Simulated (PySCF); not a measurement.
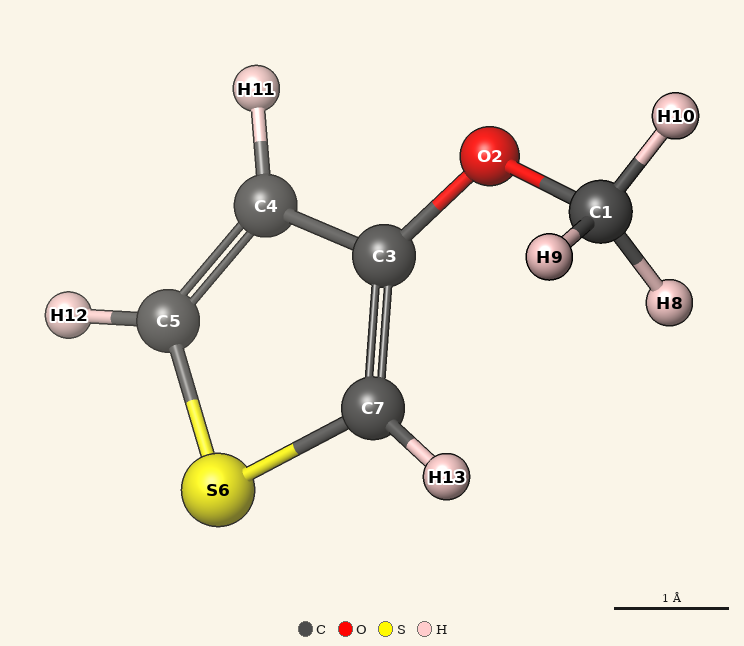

Orthographic view. Atoms fade into the background with distance from the viewer. Computed geometry: PBE0-D3(BJ)/def2-SVP optimisation. No frequency run is at hand to confirm it as a minimum.

Write a MOL file (V2000) with the atoms in numerical order, bonds sorted by atom number with the orders drawn, and coordinates in the frame of the picture: x right, y up, z towards the viewer, origin at the mean position.

```
C5H6OS
                    3D

 13 13  0  0  0  0  0  0  0  0999 V2000
    1.7900    0.5800    1.1500 C   0  0  0  0  0  0  0  0  0  0  0  0
    0.8100    1.0600    0.2700 O   0  0  0  0  0  0  0  0  0  0  0  0
   -0.1200    0.1900   -0.1500 C   0  0  0  0  0  0  0  0  0  0  0  0
   -1.1600    0.6300   -1.0300 C   0  0  0  0  0  0  0  0  0  0  0  0
   -2.0100   -0.3800   -1.3600 C   0  0  0  0  0  0  0  0  0  0  0  0
   -1.5700   -1.8700   -0.6200 S   0  0  0  0  0  0  0  0  0  0  0  0
   -0.2100   -1.1500    0.1600 C   0  0  0  0  0  0  0  0  0  0  0  0
    2.3900   -0.2200    0.6800 H   0  0  0  0  0  0  0  0  0  0  0  0
    1.3400    0.1800    2.0800 H   0  0  0  0  0  0  0  0  0  0  0  0
    2.4400    1.4200    1.4000 H   0  0  0  0  0  0  0  0  0  0  0  0
   -1.2400    1.6600   -1.3800 H   0  0  0  0  0  0  0  0  0  0  0  0
   -2.8900   -0.3300   -2.0000 H   0  0  0  0  0  0  0  0  0  0  0  0
    0.4300   -1.7500    0.8000 H   0  0  0  0  0  0  0  0  0  0  0  0
  1  2  1  0
  1  8  1  0
  1  9  1  0
  1 10  1  0
  2  3  1  0
  3  4  1  0
  3  7  2  0
  4  5  2  0
  4 11  1  0
  5  6  1  0
  5 12  1  0
  6  7  1  0
  7 13  1  0
M  END
```

Timing: the PBE0-D3(BJ)/def2-SVP geometry optimisation behind this (13 atoms in its input) took 32 s on one thread (processor not recorded).
